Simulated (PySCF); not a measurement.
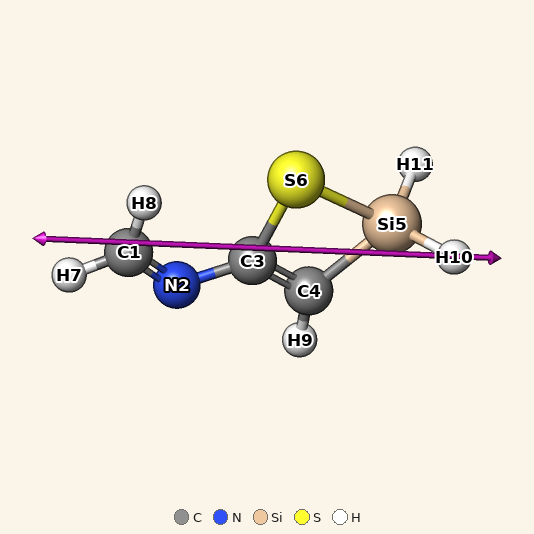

The double arrow shows the direction of the transition dipole to excited singlet state 6 (its length means nothing). Computed geometry: GFN2-xTB optimisation. No frequency run is at hand to confirm it as a minimum. Properties computed with TDDFT PBE0/def2-SVPD, vertical, gas phase, core orbitals frozen in the response (PySCF 2.14.0).

Question. How is the transition polarised?

Answer. Close to the long direction C1···Si5.

Question. Where does the transition lie, and how strong is it?

Answer. 5.76 eV (215 nm), oscillator strength 0.31, mainly HOMO−2 → LUMO (weight 0.89); transition dipole 3.75 D.

The geometry is semi-empirical. Around Si such bond lengths and angles can be off by a tenth of an ångström or more and by several degrees, and values that hang on the shape move with them.

Time and hardware: the TDDFT PBE0/def2-SVPD run behind this (11 atoms in its input) took 22 s of wall time on one thread of Arm Neoverse V2, with a peak memory of 0.69 GiB. The host was shared with other jobs, which can slow a run.
